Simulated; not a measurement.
```sh
dft run in.yaml --threads 2 --pin off --events-out ev --progress --plain --max-ram 4352MiB
```

```yaml
crystal:
  periodic: [false, false, false]
  atoms:
    - {symbol: B, position_ang: [-0.752145, 0.263025, -0.848314]}
    - {symbol: Al, position_ang: [0.575015, -0.033301, 0.770901]}
    - {symbol: Cl, position_ang: [1.581873, -1.888027, 0.806406]}
    - {symbol: H, position_ang: [-1.907177, -0.052548, -0.797316]}
    - {symbol: H, position_ang: [-0.400064, 0.745475, -1.887330]}
    - {symbol: H, position_ang: [0.902499, 0.965386, 1.955654]}
basis:
  gaussian: {orbitals: def2-TZVPP}
hamiltonian: {xc: {name: B3LYP}, dispersion: d4}
```

What structure does this define?

Formula AlBClH3. As SMILES it reads `[BH2][AlH][Cl]`. Among its groups: B–H bond. The point group is Cs. Coordination: 1 B trigonal planar; 1 Al trigonal planar.

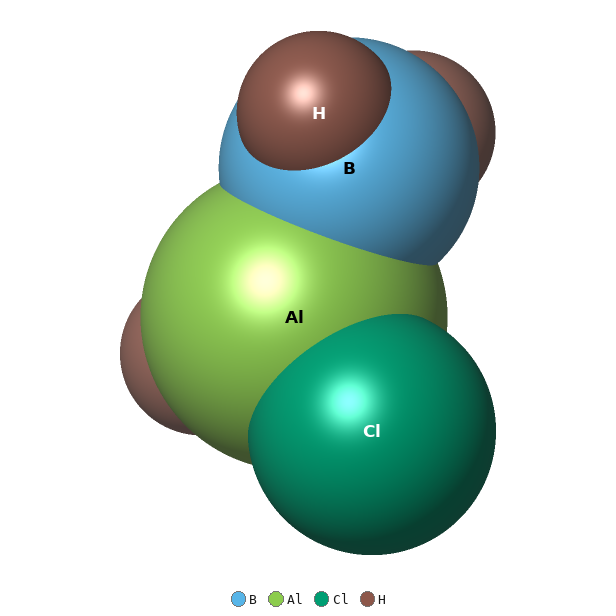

Timing: the B3LYP-D4/def2-TZVPP run behind this (6 atoms in its input) took 1.8 s on 2 threads of Arm Neoverse V2. The host was shared with other jobs. The program was a development build.
